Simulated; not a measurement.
Input

```
crystal:
  periodic: [false, false, false]
  atoms:
    - {symbol: B, position_ang: [-1.319956, 0.207115, 0.506512]}
    - {symbol: O, position_ang: [0.221659, 0.317795, 0.509638]}
    - {symbol: C, position_ang: [1.039467, -0.449049, -0.374582]}
    - {symbol: O, position_ang: [-1.644853, 1.402586, 0.177982]}
    - {symbol: H, position_ang: [-0.231289, 1.298598, 0.170834]}
    - {symbol: H, position_ang: [-1.815758, -0.841181, 0.775958]}
    - {symbol: H, position_ang: [2.065088, -0.093575, -0.288251]}
    - {symbol: H, position_ang: [0.695840, -0.348013, -1.407029]}
    - {symbol: H, position_ang: [0.989702, -1.494276, -0.071161]}
basis:
  gaussian: {orbitals: def2-TZVPP}
hamiltonian: {xc: pbe0, dispersion: d4}
output: {orbitals: {seedname: orbitals}}
```

Command:

```sh
dft run in.yaml --threads 2 --pin off --events-out ev --progress --plain --max-ram 4352MiB
```

A transition-state structure; geometry: PBE0-D4/def2-TZVP.

Method: RKS PBE0-D4/def2-TZVPP.

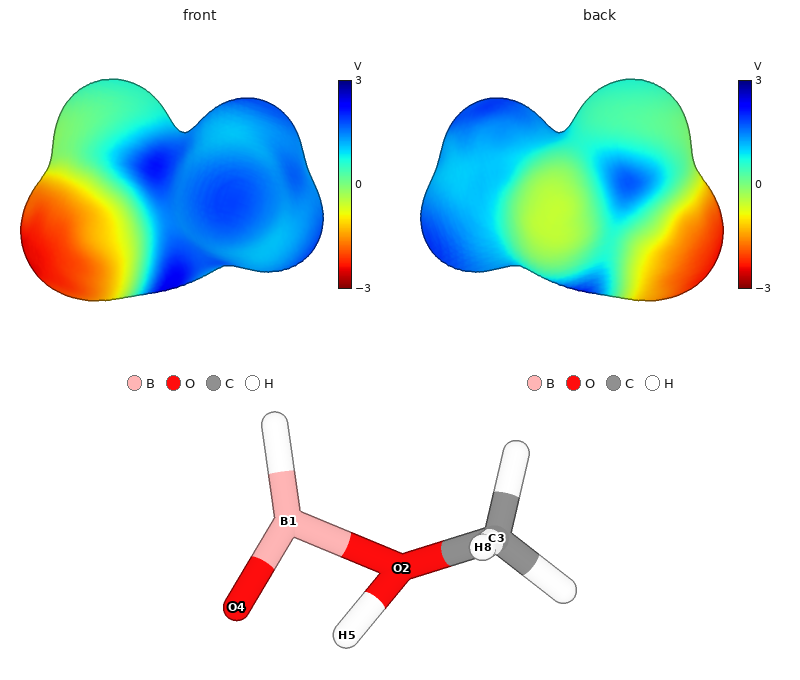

CH5BO2. The electrostatic potential painted on the density surface at 0.004 e/bohr³, seen from the front and from behind; red is negative and blue positive. The bare structure is drawn below in the same view.

Question: Describe the electrostatic potential map.

Answer: The most negative region (about −2.4 V) lies over O4, the most positive (about +2.2 V) over H5. O4 is a likely acceptor of a hydrogen bond.

Cost: the PBE0-D4/def2-TZVPP run behind this (9 atoms in its input) took 2.7 s (wall time) on 2 threads of Intel Xeon Platinum 8175M. The host was shared with other jobs. The program was a development build.
